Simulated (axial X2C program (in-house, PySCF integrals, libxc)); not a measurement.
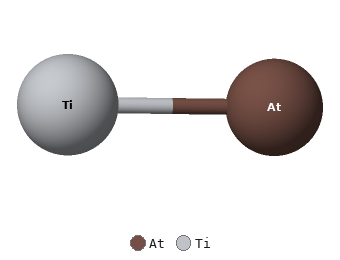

Figure 1. The molecule at the reference distance of 2.605 Å.

Run report: AtTi⁺, relativistic diatomic calculation

System: AtTi⁺, single determinant with M_S = 1 and |Λ| = 2.
Method: PBE0, spin-free X2C-1e, At dyall-cv3z, Ti dyall-cv3z (cores contracted) (axial X2C program (in-house, PySCF integrals, libxc)).

## Input file
```
{"zs": [85, 22], "q": 1, "bas": ["dyall-cv3z", "dyall-cv3z"], "levels": ["PBE0", "HF", "B3LYP"], "cc": true, "r0": 2.83, "thr": -1.0, "nmax": 90, "npts": 10, "nst": 2, "ntry": 6}
```

The line is the task of a batch: nuclear charges, charge, bases, the levels to run, a first guess of the distance and further settings. This report covers PBE0 without spin-orbit coupling. The log is that of the reference distance 2.605 Å, started from orbitals converged before.

The run was one of a batch that the task file lists, launched with:
```bash
python <driver script> task.json out
```

## Output
```
spin-free X2C-1e  PBE0
basis functions 264  fitting functions 1472  grid points 5802
iter        total energy     max residual
   1     -23727.059297835     5.79e-06
   2     -23727.059297837     1.05e-05
converged
one-electron -33130.09876620  Coulomb 9486.22005269  exact exchange -114.00211743  xc functional -349.04848011  nuclear repulsion 379.87001321
```

## The points of the curve

```tsv
R (Å)	E (hartree)	dipole (D; origin at the first atom, positive when the second is positive)	highest filled (eV)	lowest empty (eV)
2.371	−23727.049209	11.36	−11.68	−8.24
2.449	−23727.056192	11.94	−11.76	−8.33
2.527	−23727.059231	12.52	−11.84	−8.42
2.605	−23727.059298	13.09	−11.92	−8.51
2.696	−23727.056602	13.75	−11.96	−8.62
2.787	−23727.051778	14.39	−11.77	−8.72
```

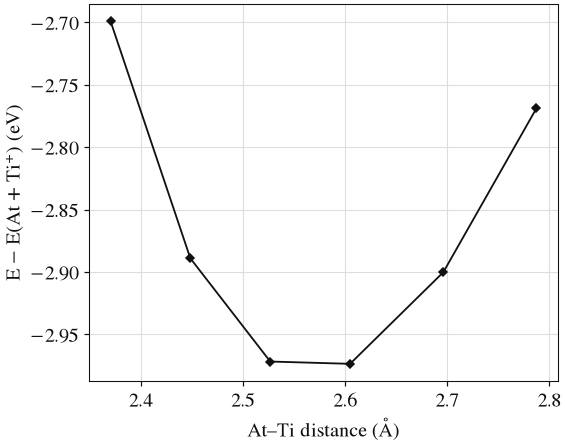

Figure 2. Energy at 6 bond lengths, for one set of occupations held fixed; the line joins the points. A polynomial of degree 4 through 6 points gives rₑ = 2.567 Å, ωₑ = 281.3 cm⁻¹, ωₑxₑ = 0.57 cm⁻¹ and Bₑ = 0.06554 cm⁻¹. The minimum lies 2.98 eV below At + Ti⁺, each computed as one determinant at the same level.

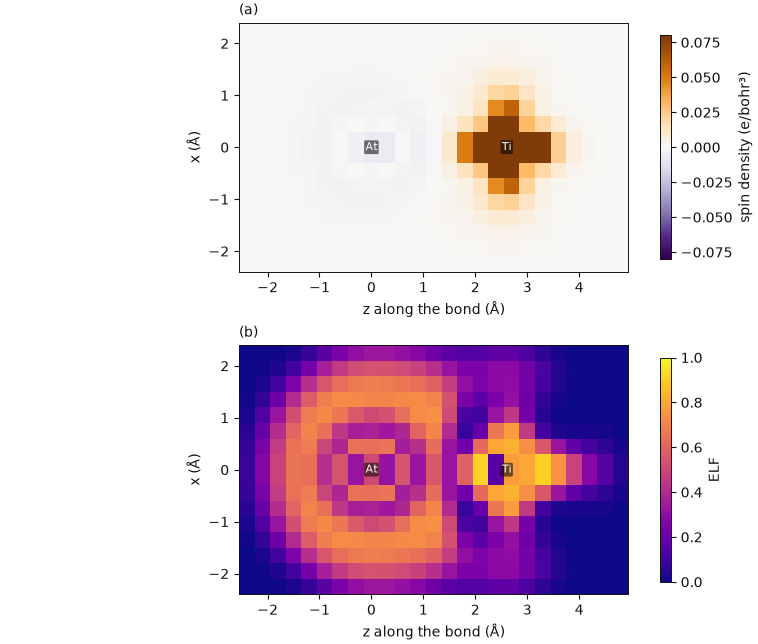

Figure 3. (a) spin density; (b) electron localisation function, in a plane that holds the axis, at 2.60 Å, on points 0.3 Å apart (one half computed, the other mirrored); the structure near the nuclei is finer than these points.

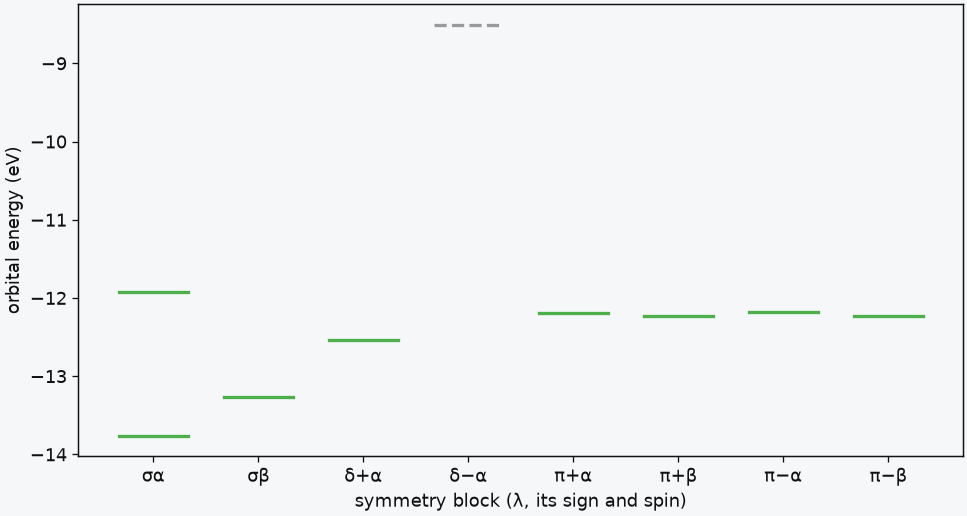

Figure 4. Orbital energies near the frontier at 2.60 Å, filled (solid) and empty (dashed); a label such as π−α means λ = −1 and α spin. The highest filled orbital (σα; 49 % Ti d, 27 % Ti s) lies at −11.92 eV, the lowest empty one (δ−α; 100 % Ti d) at −8.51 eV.

## Summary

| quantity | value |
| --- | --- |
| outcome | converged |
| bond length rₑ | 2.567 Å |
| ωₑ | 281.3 cm⁻¹ |
| energy at the minimum | −23727.05958 hartree |
| depth below the fragments | 2.98 eV |
| largest ⟨S²⟩ along the curve | 2.05 |
| hardware | 1 CPU thread, shared host |
| wall time | 6.2 s |

## Remarks

Limits: 6 of the 10 points asked for were kept.
